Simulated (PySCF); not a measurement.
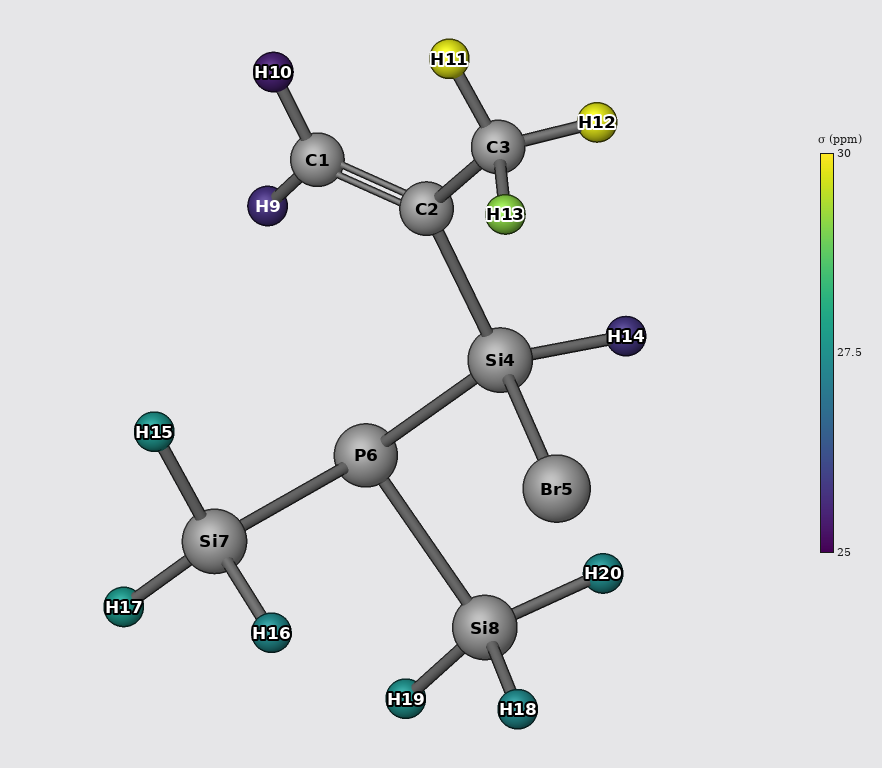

Atoms are coloured by their isotropic NMR shieldings (H only, the others grey). The geometry was computed by an optimisation with GFN2-xTB. No frequency run is at hand to confirm it as a minimum. Level of theory: GIAO PBE0/pcSseg-1 NMR shielding, non-relativistic, gas phase (PySCF 2.14.0).

List the isotropic NMR shieldings of the H atoms.

| atom | σ (ppm) |
| --- | --- |
| H9 | 25.72 |
| H10 | 25.46 |
| H11 | 29.75 |
| H12 | 29.76 |
| H13 | 29.13 |
| H14 | 25.79 |
| H15 | 27.58 |
| H16 | 27.39 |
| H17 | 27.67 |
| H18 | 27.40 |
| H19 | 27.54 |
| H20 | 27.43 |

The geometry is semi-empirical. Around Br, P, Si such bond lengths and angles can be off by a tenth of an ångström or more and by several degrees, and values that hang on the shape move with them.

Cost: the PBE0/pcSseg-1 NMR shielding run behind this (20 atoms in its input) took 2.2 min of wall time on one thread of Intel Xeon at 2.7 GHz, with a peak memory of 1.2 GiB. The host was shared with other jobs.
